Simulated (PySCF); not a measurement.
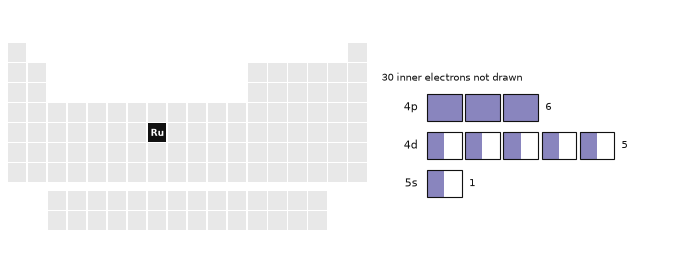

Left, the place of ruthenium in the periodic table; right, the outer shells of the nominal configuration: a box for each of the 2l + 1 orbitals, shaded by the share of the shell that is filled, with the electron count at the right.

## Atomic calculation for Ru²⁺

- system: Ru²⁺, configuration 1s2 2s2 2p6 3s2 3p6 3d10 4s2 4p6 4d5 5s1, multiplicity 5.
- method: unrestricted BP86, x2c-TZVPPall, spin-free X2C-1e, Gaussian nucleus (PySCF)

**The input**
```python
from pyscf import gto, scf, dft, mp, cc
import basis_set_exchange as bse
mol = gto.M(atom="Ru 0 0 0", charge=2, spin=4, symmetry="D2h",
            basis=gto.basis.parse(bse.get_basis("x2c-TZVPPall", elements=["Ru"], fmt="nwchem")),
            nucmod="G")
mf = dft.UKS(mol, xc="B88,P86").sfx2c1e()
mf.irrep_nelec = {'Ag': (8, 7), 'B1g': (2, 1), 'B2g': (2, 1), 'B3g': (2, 1), 'B1u': (3, 3), 'B2u': (3, 3), 'B3u': (3, 3)}
mf.kernel()
```

The script is an equivalent of what the driver set up; the driver started from orbitals of its own, so the log can be shorter than this script's would be, and it computed the properties (radii, ⟨L²⟩, response) afterwards. It held the occupations shell by shell, which the script's counts by irreducible representation don't always enforce.

**Output (extracts)**
```
damping factor = 0
level_shift factor = 0
DIIS = <class 'pyscf.scf.diis.CDIIS'>
diis_start_cycle = 1
diis_space = 10
diis_damp = 0
SCF conv_tol = 1e-09
SCF conv_tol_grad = None
number electrons alpha = 23  beta = 19
XC functionals = B88,P86
    A. D. Becke.,  Phys. Rev. A 38, 3098 (1988)
    J. P. Perdew.,  Phys. Rev. B 33, 8822 (1986)
cycle= 1 E= -4529.76266304329  delta_E= -0.0142  |g|= 0.0604  |ddm|= 0.371
cycle= 2 E= -4529.76279030067  delta_E= -0.000127  |g|= 0.0257  |ddm|= 0.035
cycle= 3 E= -4529.76283208707  delta_E= -4.18e-05  |g|= 0.00455  |ddm|= 0.0131
cycle= 4 E= -4529.76283596913  delta_E= -3.88e-06  |g|= 0.00017  |ddm|= 0.00376
cycle= 5 E= -4529.76283597684  delta_E= -7.7e-09  |g|= 1.12e-05  |ddm|= 0.000162
cycle= 6 E= -4529.76283597687  delta_E= -3.27e-11  |g|= 3.36e-07  |ddm|= 1.36e-05
converged SCF energy = -4529.76283597687  <S^2> = 7.0001962  2S+1 = 5.3852377
```

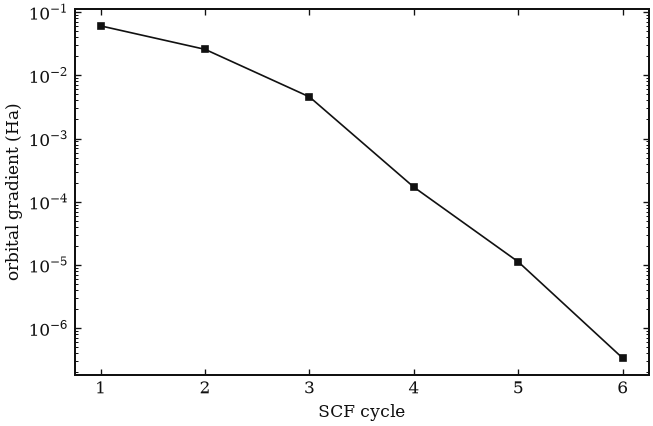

Convergence: orbital gradient against the SCF cycle. The residual falls at every step. It goes from 0.060 to 3.4×10⁻⁷ in 6 steps.

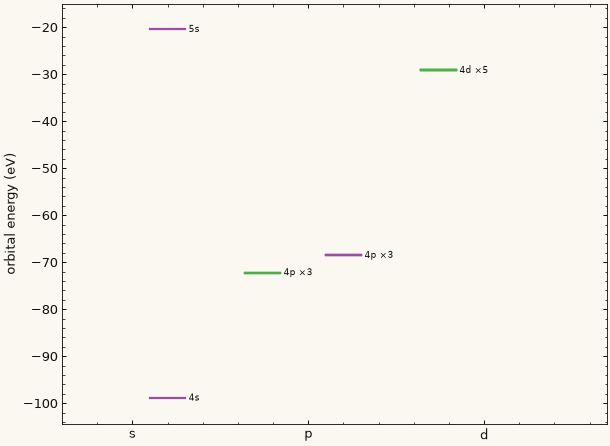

Orbital energies of the mean field, from the top down to −98.9 eV, by angular momentum, α spin at the left of each column and β at the right; ×n counts the orbitals under one label. Empty levels that the record names by l alone aren't drawn. The highest filled orbital is 5s β at −20.5 eV, the lowest empty one d β at −25.7 eV.

**Key numbers**

- outcome: converged
- total energy: −4529.7628 hartree
- ⟨S²⟩: 7.000
- SCF iterations: 6
- hardware: 1 CPU thread, shared host
- CPU time: 1.4 s (integrals apart)

**Remarks**

The driver held the occupations shell by shell, and empty d levels lie below the filled 5s. The script shown fixes the counts by irreducible representation only, so by itself it can fall to another configuration. This is not the ground configuration of the species. ⟨S²⟩ is 7.00 where a pure state of this multiplicity has 6.00, so the determinant is spin-contaminated.
